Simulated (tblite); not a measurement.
# C5H18F2O3S3Si4: the cost of one run

Computed with tblite 0.8.0 (tight binding) and PySCF 2.14.0 (DFT, with response routines of our own); each step states its level. Atoms count from 0 throughout.

## Step 1: The starting structure

35 atoms, charge 0, multiplicity 1; geometry from: MMFF94s geometry.

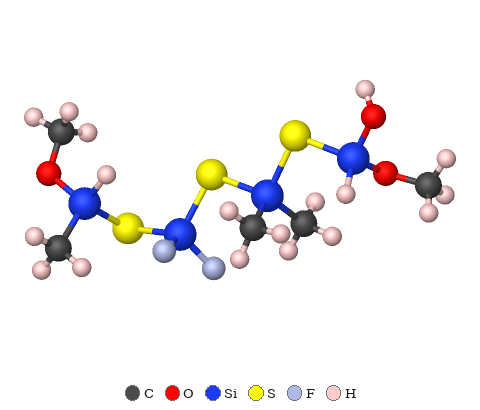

The starting geometry (carbon dark grey, oxygen red, silicon blue, sulfur yellow, fluorine light blue, hydrogen pink).

## Step 2: GFN2-xTB relaxation, conformer 1

The job: settings as JSON, then the geometry in Å.

```
{"job": {"xc": "GFN2-xTB", "basis": "xTB", "kind": "relax"}, "charge": 0, "multiplicity": 1}
C     -5.345800     2.196200    -1.517400
O     -5.753900     1.029600    -0.832600
Si    -4.573900     0.123300    -0.037700
C     -5.319400    -1.012300     1.200600
S     -3.576500    -1.009700    -1.526900
Si    -1.755100    -1.160000    -0.475500
F     -2.015300    -1.391200     1.082300
F     -0.923200    -2.404800    -1.037200
S     -0.606600     0.600900    -0.746500
Si     1.243100    -0.069100     0.101500
C      1.000900    -0.763000     1.790400
C      2.067000    -1.230000    -1.079200
S      2.360400     1.770100     0.259300
Si     4.233900     1.018000     0.898300
O      5.102000     2.356900     1.339600
O      4.961600     0.262400    -0.360000
C      6.296200    -0.196900    -0.205000
H     -4.897000     2.921300    -0.837400
H     -4.671200     1.970300    -2.334800
H     -6.246300     2.659400    -1.937900
H     -3.658400     1.080000     0.620800
H     -5.883200    -0.459100     1.964800
H     -4.545700    -1.589600     1.746500
H     -6.014500    -1.736300     0.739900
H      0.426800    -0.076200     2.428800
H      0.469100    -1.722100     1.774300
H      1.956900    -0.943900     2.298800
H      2.997900    -1.632000    -0.663200
H      2.318900    -0.730500    -2.027000
H      1.442800    -2.086400    -1.313400
H      4.095300     0.098600     2.045300
H      4.844400     3.155300     0.863000
H      6.365200    -0.933900     0.601300
H      6.990400     0.629100    -0.021500
H      6.601800    -0.691800    -1.139700
```

Started as:

```bash
> OMP_NUM_THREADS=1 python ens_run.py task.json out
```

The driver reads the study from task.json and runs its stages one after another.

Q: Estimate the wall time of this first job on 1 thread of Intel Xeon 6975P-C, shared host.

About 23 s.
